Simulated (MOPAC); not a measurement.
**C$_{2}$H$_{7}$Ga: optimise calculation**

System: C$_{2}$H$_{7}$Ga.
Method: AM1, closed shell, in an applied electric field, COSMO solvent dichloromethane (MOPAC 23.2.5).

The run did not end well. The geometry comes from this level: GFN2-xTB.

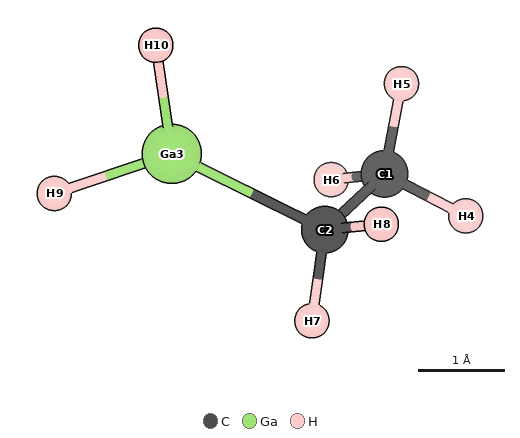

The structure (ball-and-stick view, seen at a tilt; atoms are numbered from 1 in the order of the input). Sticks mark near contacts.

Input file (mol.mop):
```
CYCLES=30 PL EPS=8.93 FIELD=(0,0.1,-0.5) ITRY=6 GNORM=0.1 AM1 AUX(PRECISION=6) THREADS=1
C2H7Ga

C     -1.058920 1     0.450370 1    -0.650420 1
C     -0.116850 1    -0.687510 1    -0.220410 1
Ga     1.392540 1    -0.002990 1     0.967150 1
H     -1.869060 1     0.068970 1    -1.273780 1
H     -0.515620 1     1.205970 1    -1.221510 1
H     -1.499620 1     0.937700 1     0.221790 1
H     -0.697540 1    -1.449920 1     0.316750 1
H      0.291690 1    -1.172240 1    -1.117690 1
H      1.300680 1     0.084030 1     2.548760 1
H      2.772700 1     0.565630 1     0.429370 1
```

Command:
```bash
mopac mol.mop
```

Log:
```
MOPAC v23.2.5
AM1 CALCULATION RESULTS

 *  AM1        - The AM1 Hamiltonian to be used
 *  FIELD      - AN EXTERNAL ELECTRIC FIELD IS TO BE USED
 *  EPS=8.93   - USE COSMO IMPLICIT SOLVATION MODEL
 *  THREADS=1  - MULTI-THREADING NOT USED
 *  CYCLES=    - DO A MAXIMUM OF 30 STEPS
 *  GNORM      - EXIT WHEN GRADIENT NORM DROPS BELOW 0.100
 *  ITRY=      - DO A MAXIMUM OF     6 ITERATIONS FOR SCF
 *  AUX        - OUTPUT AUXILIARY INFORMATION
 *  PL         - MONITOR CONVERGENCE IN DENSITY MATRIX
CYCLES=30 PL EPS=8.93 FIELD=(0,0.1,-0.5) ITRY=6 GNORM=0.1 AM1 AUX(PRECISION=6) THREADS=1
 C2H7Ga

   ATOM   CHEMICAL          X               Y               Z
  NUMBER   SYMBOL      (ANGSTROMS)     (ANGSTROMS)     (ANGSTROMS)

     1       C         -1.05892000  *   0.45037000  *  -0.65042000  *
     2       C         -0.11685000  *  -0.68751000  *  -0.22041000  *
     3      Ga          1.39254000  *  -0.00299000  *   0.96715000  *
     4       H         -1.86906000  *   0.06897000  *  -1.27378000  *
     5       H         -0.51562000  *   1.20597000  *  -1.22151000  *
     6       H         -1.49962000  *   0.93770000  *   0.22179000  *
     7       H         -0.69754000  *  -1.44992000  *   0.31675000  *
     8       H          0.29169000  *  -1.17224000  *  -1.11769000  *
     9       H          1.30068000  *   0.08403000  *   2.54876000  *
    10       H          2.77270000  *   0.56563000  *   0.42937000  *

          CARTESIAN COORDINATES

    NO.       ATOM           X           Y           Z

     1         C         -1.0589      0.4504     -0.6504
     2         C         -0.1168     -0.6875     -0.2204
     3        Ga          1.3925     -0.0030      0.9671
     4         H         -1.8691      0.0690     -1.2738
     5         H         -0.5156      1.2060     -1.2215
     6         H         -1.4996      0.9377      0.2218
     7         H         -0.6975     -1.4499      0.3168
     8         H          0.2917     -1.1722     -1.1177
     9         H          1.3007      0.0840      2.5488
    10         H          2.7727      0.5656      0.4294

           Empirical Formula: C2 H7 Ga  =    10 atoms

      MOLECULAR POINT GROUP   :   Cs

      RHF CALCULATION, NO. OF DOUBLY OCCUPIED LEVELS = 9

          Geometry optimization using EF

          THE ELECTRIC FIELD IS   0.00000   0.10000  -0.50000 VOLTS/ANGSTROM

 ALL CONVERGERS ARE NOW FORCED ON
 SHIFT=10, PULAY ON, CAMP-KING ON
 AND ITERATION COUNTER RESET

 ITERATION   1 PLS= 0.100E+01 0.000E+00 ENERGY     3032.076161 DELTAE 2932.0761611
 ITERATION   2 PLS= 0.940E+00 0.000E+00 ENERGY       96.516286 DELTAE-2935.5598755
 ITERATION   3 PLS= 0.188E+00 0.000E+00 ENERGY       52.626497 DELTAE  -43.8897891
 ITERATION   4 PLS= 0.878E-01 0.000E+00 ENERGY       25.994315 DELTAE  -26.6321815
 ITERATION   5 PLS= 0.402E-01 0.000E+00 ENERGY       39.073249 DELTAE   13.0789336

          """""""""""""UNABLE TO ACHIEVE SELF-CONSISTENCE

          DELTAE=   0.1308E+02     DELTAP=   0.4018E-01

 -------------------------------------------------------------------------------
 CYCLES=30 PL EPS=8.93 FIELD=(0,0.1,-0.5) ITRY=6 GNORM=0.1 AM1 AUX(PRECISION=6) THREADS=1
 C2H7Ga

     A FAILURE HAS OCCURRED, TREAT RESULTS WITH CAUTION!!
      ++++----**** FAILED TO ACHIEVE SCF. ****----++++

                              AM1 CALCULATION

 FOR SOME REASON THE SCF CALCULATION FAILED.

 THE RESULTS WOULD BE MEANINGLESS, SO WILL NOT BE PRINTED.
 TRY TO FIND THE REASON FOR THE FAILURE BY USING 'PL'.

 CHECK YOUR GEOMETRY AND ALSO TRY USING SHIFT OR PULAY.

 CLOSED-SHELL ORGANIC MOLECULES SHOULD HAVE GOOD SCF CONVERGENCE,
 CHECK THEIR TOTAL CHARGE WITH THE 'LEWIS' KEYWORD,
 AND CHECK THEIR PROTONATION WITH THE 'ADD-H' KEYWORD.

   ATOM   CHEMICAL          X               Y               Z
  NUMBER   SYMBOL      (ANGSTROMS)     (ANGSTROMS)     (ANGSTROMS)

     1       C         -1.05892000  *   0.45037000  *  -0.65042000  *
     2       C         -0.11685000  *  -0.68751000  *  -0.22041000  *
     3      Ga          1.39254000  *  -0.00299000  *   0.96715000  *
     4       H         -1.86906000  *   0.06897000  *  -1.27378000  *
     5       H         -0.51562000  *   1.20597000  *  -1.22151000  *
     6       H         -1.49962000  *   0.93770000  *   0.22179000  *
     7       H         -0.69754000  *  -1.44992000  *   0.31675000  *
     8       H          0.29169000  *  -1.17224000  *  -1.11769000  *
     9       H          1.30068000  *   0.08403000  *   2.54876000  *
    10       H          2.77270000  *   0.56563000  *   0.42937000  *

          THE SCF CALCULATION FAILED.

          UNABLE TO ACHIEVE SELF-CONSISTENCE

 *                                                                            *
 *     Error and normal termination messages reported in this calculation     *
 *                                                                            *
 * THE SCF CALCULATION FAILED.                                                *
 * UNABLE TO ACHIEVE SELF-CONSISTENCE                                         *
 * JOB ENDED NORMALLY                                                         *
 *                                                                            *

 TOTAL JOB TIME:             0.01 SECONDS

 == MOPAC DONE ==
```

Outcome:

- outcome: not converged
- basis functions: 19
- hardware: 1 thread of Intel Xeon (Granite Rapids), 64 GiB of memory available, shared host
- peak memory: 0.11 GiB

What went wrong:

Some settings of this run were drawn to be unusual or wrong. The run did not converge. Its last values are not results. Notes on the run: THE SCF CALCULATION FAILED; UNABLE TO ACHIEVE SELF-CONSISTENCE; A FAILURE HAS OCCURRED, TREAT RESULTS WITH CAUTION!!.
